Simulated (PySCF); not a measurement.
# NMR shielding calculation, with input and output: C₅H₁₁FGe

- system: C₅H₁₁FGe
- method: GIAO BP86/pcSseg-1 NMR shielding, non-relativistic, IEF-PCM acetonitrile (PySCF 2.14.0)

The geometry comes from this level: GFN2-xTB. It belongs to a series of runs on one base structure; here: solvent acetonitrile; BP86/pcSseg-1. Figures and captions count atoms from 1; the log counts them from 0 in places.

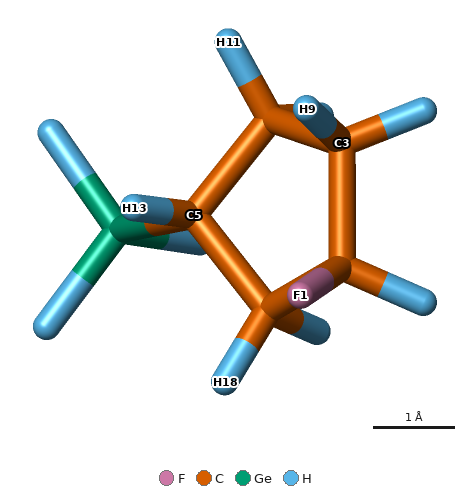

**Figure 1.** The structure (stick view, seen at a tilt; atoms are numbered from 1 in the order of the input). Sticks mark near contacts.

Input file
```
{"job": {"kind": "nmr", "xc": "BP86", "basis": "pcSseg-1", "solvent": "acetonitrile", "pop": false}, "charge": 0, "multiplicity": 1}
F     -2.293829    -0.956530    -1.266617
C     -1.327293    -1.227551    -0.312184
C     -1.561636    -0.344154     0.922772
C     -0.286868     0.490595     1.082723
C      0.284400     0.570524    -0.331549
Ge     2.174911     1.135858    -0.394779
C      0.051045    -0.844902    -0.855807
H     -1.423107    -2.299180    -0.107062
H     -2.418105     0.300247     0.721052
H     -1.781351    -0.936443     1.809394
H     -0.486728     1.472565     1.510105
H      0.419003    -0.029774     1.735828
H     -0.325562     1.263561    -0.918332
H      3.022852     0.183866     0.388139
H      2.367048     2.498218     0.189866
H      2.705409     1.166482    -1.791217
H      0.799617    -1.529156    -0.450744
H      0.071435    -0.907908    -1.943246
```

The first line tells a small driver script what to run in PySCF; the rest is the geometry in Å.

Hardware: 1 CPU thread, shared host.

Launch command:
```bash
OMP_NUM_THREADS=1 python <driver script> task.json out
```

Output
```
coarse grid: 65808 points
cycle   1  E = -2373.8606905583  dE = -8.383e-02  |g| = 1.240e+00  |ddm| = 3.885e+00
cycle   2  E = -2373.6374118562  dE =  2.233e-01  |g| = 1.658e+00  |ddm| = 1.756e+00
cycle   3  E = -2374.0010575190  dE = -3.636e-01  |g| = 2.320e-01  |ddm| = 1.313e+00
cycle   4  E = -2374.0121185404  dE = -1.106e-02  |g| = 8.109e-02  |ddm| = 2.545e-01
cycle   5  E = -2374.0132230930  dE = -1.105e-03  |g| = 1.778e-02  |ddm| = 7.669e-02
cycle   6  E = -2374.0133005116  dE = -7.742e-05  |g| = 4.470e-03  |ddm| = 2.208e-02
cycle   7  E = -2374.0133041744  dE = -3.663e-06  |g| = 1.171e-03  |ddm| = 4.083e-03
final grid: 139776 points
cycle   8  E = -2374.0133104913  dE =  1.745e-07  |g| = 1.962e-03  |ddm| = 3.824e-03
cycle   9  E = -2374.0133090741  dE =  1.417e-06  |g| = 3.550e-03  |ddm| = 3.927e-03
cycle  10  E = -2374.0133110192  dE = -1.945e-06  |g| = 2.414e-04  |ddm| = 2.486e-03
cycle  11  E = -2374.0133110326  dE = -1.337e-08  |g| = 4.871e-05  |ddm| = 2.513e-04
cycle  12  E = -2374.0133110329  dE = -3.565e-10  |g| = 4.396e-06  |ddm| = 4.382e-05
```

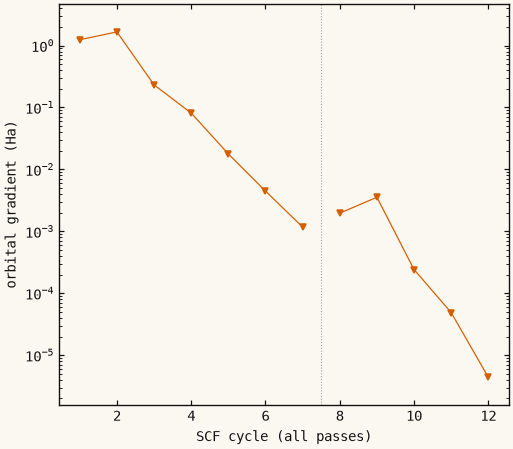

**Figure 2.** Convergence of the self-consistent field: orbital gradient against the SCF cycle. The dotted line marks the change from a coarse to the final integration grid. The first 7 cycles use a coarse grid, the final grid takes over at cycle 8, and the field converges after 12 cycles in all.

```
converged SCF energy = -2374.0133110329

GIAO shielding tensors (ppm)
atom      isotropic    diamagn.    paramagn.     s11        s22        s33       span
  0 F      351.605     473.492    -121.887    283.144    352.644    419.029    135.885
  1 C       78.181     245.539    -167.358     38.993     70.344    125.206     86.213
  2 C      141.790     249.552    -107.762    114.374    145.913    165.084     50.710
  3 C      145.771     248.571    -102.800    114.607    152.413    170.294     55.687
  4 C      153.587     250.839     -97.252    131.444    159.979    169.338     37.894
  5 Ge    1496.887    2754.532   -1257.645   1384.659   1454.937   1651.065    266.406
  6 C      136.340     249.091    -112.751    111.986    137.904    159.129     47.143
  7 H       25.946      29.327      -3.381     22.676     25.872     29.291      6.615
  8 H       29.764      29.917      -0.153     25.391     28.222     35.679     10.288
  9 H       29.111      29.130      -0.019     24.601     27.344     35.388     10.788
 10 H       29.425      30.679      -1.254     23.966     28.453     35.856     11.890
 11 H       30.298      31.823      -1.526     24.114     31.068     35.710     11.596
 12 H       29.861      32.518      -2.657     25.558     29.018     35.006      9.448
 13 H       28.537      29.242      -0.705     22.104     23.994     39.514     17.409
 14 H       28.051      28.919      -0.868     21.167     23.037     39.948     18.781
 15 H       28.042      28.919      -0.876     21.154     23.031     39.942     18.788
 16 H       29.997      31.739      -1.741     24.294     30.754     34.944     10.651
 17 H       29.361      30.676      -1.316     24.672     28.322     35.088     10.416
```

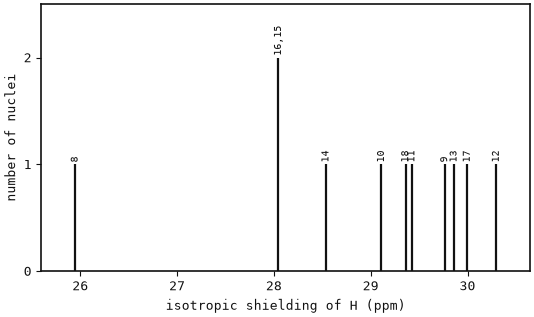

**Figure 3.** Isotropic shieldings of the hydrogen nuclei in this fixed geometry, labelled by atom number; shielding grows to the right, so chemical shift grows to the left. The least shielded is H8 (25.9 ppm), the most shielded H12 (30.3 ppm).

Summary

| quantity | value |
| --- | --- |
| outcome | converged |
| total energy | −2374.013311 hartree |
| HOMO | −6.90 eV |
| LUMO | 0.30 eV |
| dipole moment | 1.71 D |
| isotropic shielding, F | 351.6 ppm |
| isotropic shielding, C | 78.2 to 153.6 ppm |
| isotropic shielding, Ge | 1496.9 ppm |
| isotropic shielding, H | 25.9 to 30.3 ppm |
| wall time | 20 s |
| peak memory | 0.91 GiB |

Remarks

Settings chosen away from the usual ones: solvent acetonitrile; BP86/pcSseg-1. Spin–orbit coupling is left out, which matters for the heavy atoms.

Hardware: one thread of AMD EPYC 9R14. The machine was shared with other jobs.
